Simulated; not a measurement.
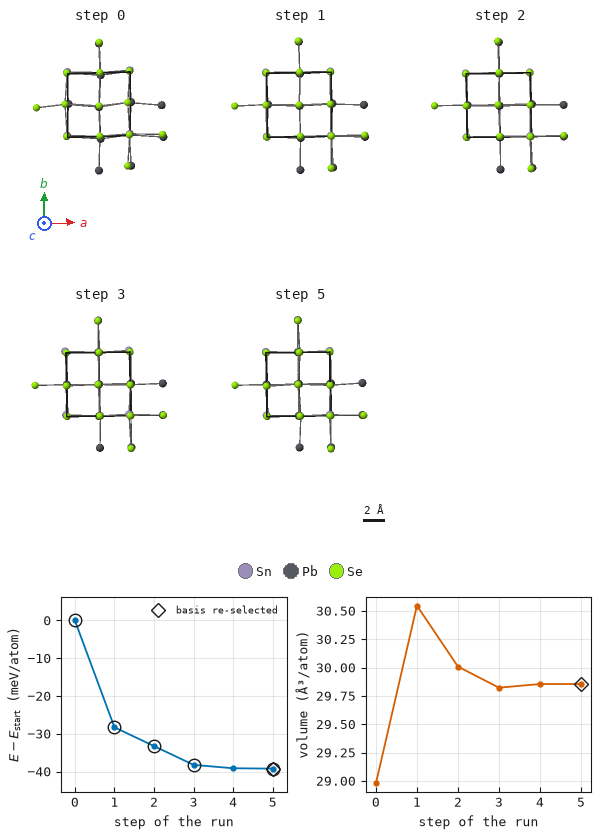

Frames of a relaxation of solid SnPb$_{3}$Se$_{4}$ (a generated structure, set up in P1) (coarse preliminary run), marked on the history of the run. Style: ball-and-stick. Shown: the cell of the calculation, along the c axis.

Computed with DFT PBE, scalar-relativistic, plane waves, PAW.

The input:
```yaml
crystal:
  lattice:
    - [6.1116597153, 0.0880049862, 0.0694160531]
    - [0.0880049862, 6.1973435684, 0.0266463913]
    - [0.0694160531, 0.0266463913, 6.122735505]
  atoms:
    - { symbol: Sn, position: [-0.007564879, 0.0282073067, -0.0127317237] }
    - { symbol: Pb, position: [0.5280719967, -0.0366118726, 0.4818686475] }
    - { symbol: Pb, position: [0.0133381987, 0.5258198623, 0.5207603348] }
    - { symbol: Pb, position: [0.5005041101, 0.4637667001, -0.0021154129] }
    - { symbol: Se, position: [0.5043880346, 0.4799427128, 0.5079213823] }
    - { symbol: Se, position: [-0.040575756, 0.5223309281, 0.0071913926] }
    - { symbol: Se, position: [0.5153091995, 0.0044251836, 0.0162929859] }
    - { symbol: Se, position: [-0.0134709046, 0.012119179, 0.4808123935] }
basis:
  ecutwfc: 420
kpoints:
  mp_grid: { grid: [4, 4, 4] }
hamiltonian:
  xc: pbe
scf:
  occupations: { method: gaussian, width: 0.2 }
  lower_state_search: "off"
output:
  forces: true
  stress: true
  eigenvalues: true
relax:
  adjacent_minimum: "off"
  f_tol: 0.025
  max_steps: 60
  cell: { stress_tol: 0.25 }
```

Command:
```bash
dft run input.yaml --threads 4 --pin off --max-ram 8192MiB --backend cpu --events-out ev --progress --plain --runs-dir out
```

> What happens along the run?

Over 4 accepted moves (5 points after the start) the energy falls by 39.2 meV per atom. The largest force component goes from 0.55 to 0.022 eV/Å. The pressure goes from 2.01 to 0.00 GPa. At 1 point the geometry stayed and the basis and grid were re-selected for the new cell (energy shift of 0.1 meV per atom at most each time). The atom that moves furthest relative to the cell is Se6 (0.38 Å roughly along [1 −1 0]). Largest moves by element: Se 0.38 Å, Pb 0.35 Å, Sn 0.20 Å. The drawn cell changes as follows: a 6.113 → 6.205 Å (+1.5 %), b 6.198 → 6.204 Å (+0.1 %), c 6.123 → 6.204 Å (+1.3 %), α 89.5° → 89.9°, β 88.7° → 90.0°, γ 88.4° → 90.0°; the volume changes by +3.0 %. Near-neighbour distances that change, for instance: Pb2–Se8 2.827 → 3.132 Å, Pb4–Se6 2.841 → 3.133 Å, Pb4–Se7 2.847 → 3.134 Å, Pb4–Se7 (another image) 3.358 → 3.078 Å. Bond angles that change, for instance: Se6–Pb4–Se7 97.1° → 84.1°, Pb2–Se8–Pb3 100.8° → 88.8°, Se5–Pb2–Se8 100.5° → 88.8°. The space group (tolerance 0.01 Å) goes from P1 (No. 1) to R3m (No. 160). Energy changes below include the shifts from bases selected anew. From step 0 to 1: Se6 moves most (0.20 Å), volume +5.4 %, energy −28.3 meV per atom. From step 1 to 2: Pb and Se atoms move most (0.08 Å), volume −1.8 %, energy −5.0 meV per atom. From step 2 to 3: Sn1 moves most (0.16 Å), volume −0.6 %, energy −5.0 meV per atom. From step 3 to 5: Sn1 moves most (0.09 Å), volume +0.1 %, energy −1.0 meV per atom.

Cost: the PBE cell relaxation behind this (8 atoms in its input) took 29 s on 4 threads of AMD EPYC 9R45 (Zen 5), with a peak memory of 1 GiB. The host was shared, and the program was a development build.
